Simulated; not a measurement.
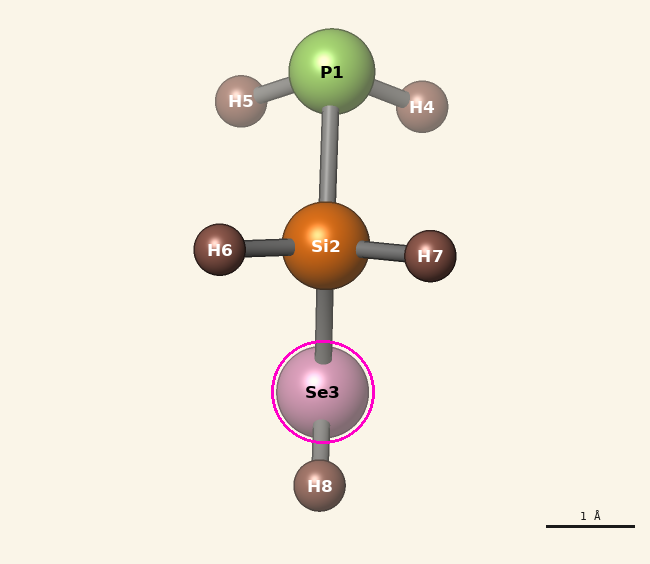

Orthographic view. Distant atoms are faded towards the background colour. The computed structure is the end point of a PBE0-D4/def2-TZVP optimisation.

> Which atoms are bonded to the circled atom?

The circled atom is Se3; it is bonded to Si2, H8.

> What is the shortest path along bonds from the circled atom to H4?

Se3–Si2–P1–H4, 3 bonds; through space the two are 3.48 Å apart.

> Of Si2 and Se3, which is nearer the viewer?

Si2; the bond to Se3 points away from the viewer, so it looks shorter than its 2.28 Å.

The PBE0-D4/def2-TZVP relaxation behind this (8 atoms in its input) needed 22 s (wall time) on 2 threads of Arm Neoverse V1. The host was shared, so the time is rough. The program was a development build.
